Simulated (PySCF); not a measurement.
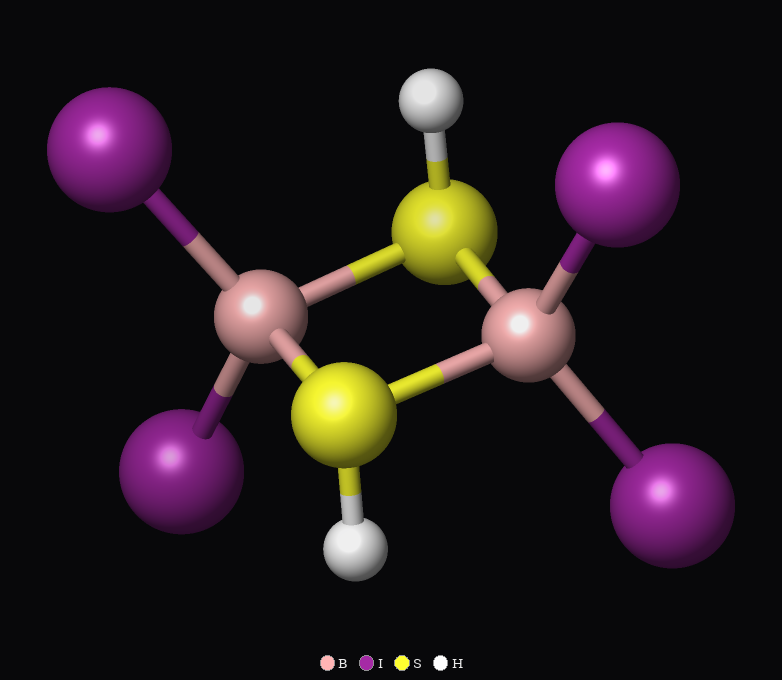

The computed structure is the end point of a PBE0-D3(BJ)/def2-SVP optimisation. No frequency run is at hand to confirm it as a minimum. Level of theory: CAM-B3LYP/def2-SVPD, gas phase, core potentials on I (PySCF 2.14.0). Excitations: vertical, linear response.

Estimate the lowest vertical singlet excitation.

5.06 eV.

What is the dipole moment?

0.07 D.

What is the LUMO energy (Kohn–Sham orbital)?

−0.67 eV.

Give the mean static polarisability at this level.

204.3 bohr³.

The TDDFT CAM-B3LYP/def2-SVPD run behind this (10 atoms in its input) took 8.3 min of wall time on one thread of Arm Neoverse V1, with a peak memory of 1.7 GiB. The host was shared with other jobs.
